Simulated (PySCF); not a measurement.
# wB97X-V/STO-6G run of SnCl2 (SMILES [Cl][Sn][Cl])

Aim: the vertical singlet–triplet gap of SnCl2 at wB97X-V/STO-6G, from 2 runs. 

The calculation is run with PySCF 2.14.0.

16 further runs of the same task are left out: 6 that didn't finish, 10 set aside as unsound or not needed.

## (1) The molecule

SnCl2: 3 atoms, total charge 0, spin state singlet. As SMILES, `[Cl][Sn][Cl]`. Geometry: a GFN2-xTB relaxation, a rough one for these elements and not checked as a minimum.

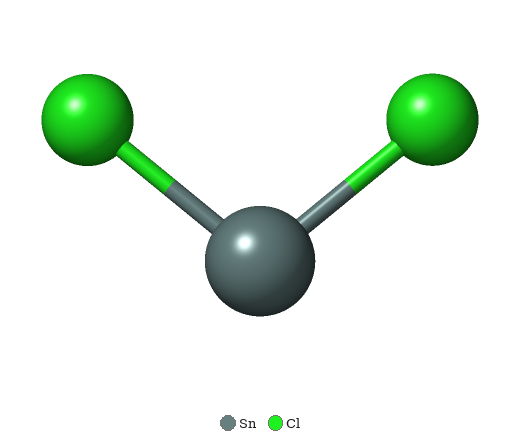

The structure, seen from a chosen angle (tin teal, chlorine green).

## (2) The energy at wB97X-V/STO-6G

Input file mol.xyz:

```xyz
3

Sn     0.004910    -0.007160    -1.023740
Cl     1.812600    -0.019020     0.521020
Cl    -1.817510     0.026180     0.502720
```

Input file run.py:

```python
from pyscf import gto, dft

mol = gto.M(
    atom='mol.xyz',
    max_memory=1860,
    basis='sto-6g',
    verbose=3,
)

mf = dft.RKS(mol)
mf.xc = 'wb97x-v'
mf.conv_tol = 1e-10
mf.grids.level = 5
mf.nlcgrids.level = 1
mf.kernel()
if not mf.converged:
    mf = mf.newton().run(mf.mo_coeff, mf.mo_occ)

e_tot = mf.e_tot
print(f'total energy: {e_tot:.8f} hartree')
```

Command:

```console
$ OMP_NUM_THREADS=1 python run.py
```

Log:

```text
converged SCF energy = -6913.43356309317
total energy: -6913.43356309 hartree
```

Run time: 51 s. Hardware: 1 thread of Intel Xeon Platinum 8488C (Sapphire Rapids), shared host; peak memory 0.31 GiB.

## (3) The triplet at the same level

Input file job.py:

```python
from pyscf import gto, dft

mol = gto.M(
    atom=[
    ('Sn', (0.004910, -0.007160, -1.023740)),
    ('Cl', (1.812600, -0.019020, 0.521020)),
    ('Cl', (-1.817510, 0.026180, 0.502720)),
],
    spin=2,
    max_memory=1860,
    charge=0,
    verbose=3,
    basis='sto-6g',
)

mf = dft.UKS(mol)
mf.xc = 'wb97x-v'
mf.nlcgrids.level = 1
mf.grids.level = 5
mf.conv_tol = 1e-10
mf.kernel()
if not mf.converged:
    mf = mf.newton().run(mf.mo_coeff, mf.mo_occ)

e_tot = mf.e_tot
print('Final energy', e_tot)
```

Command:

```console
$ OMP_NUM_THREADS=1 python job.py
```

Log:

```text
WARN: HOMO -0.385969873686769 >= LUMO -0.571098888005448

converged SCF energy = -6913.36729543762  <S^2> = 2.001128  2S+1 = 3.0007519
Final energy -6913.367295437615
```

It took 59 s on 1 thread of Intel Xeon Platinum 8488C (Sapphire Rapids), shared host; peak memory 0.33 GiB.

## (4) What came out

Level: wB97X-V/STO-6G.

| quantity | value |
| --- | --- |
| singlet: total energy | -6913.43356 Eh |
| singlet: dipole moment | 3.11 D |
| singlet: HOMO energy | -7.03 eV |
| singlet: LUMO energy | 1.25 eV |
| singlet: HOMO–LUMO gap | 8.29 eV |
| triplet: total energy | -6913.36730 Eh |
| triplet: dipole moment | 4.92 D |
| triplet: HOMO energy (highest over α and β) | -5.37 eV |
| triplet: LUMO energy (lowest over α and β) | -0.82 eV |
| triplet: ⟨S²⟩ | 2.001 |
| vertical energy of the triplet above the singlet | 1.803 eV |

What this shows: At this shape the triplet lies 1.80 eV (174 kJ/mol) above the singlet. In a minimal basis such a difference can be off by several eV, whatever the method. Relativity is left out (singlet) although the molecule holds a heavy atom. Relativity is left out (triplet) although the molecule holds a heavy atom.
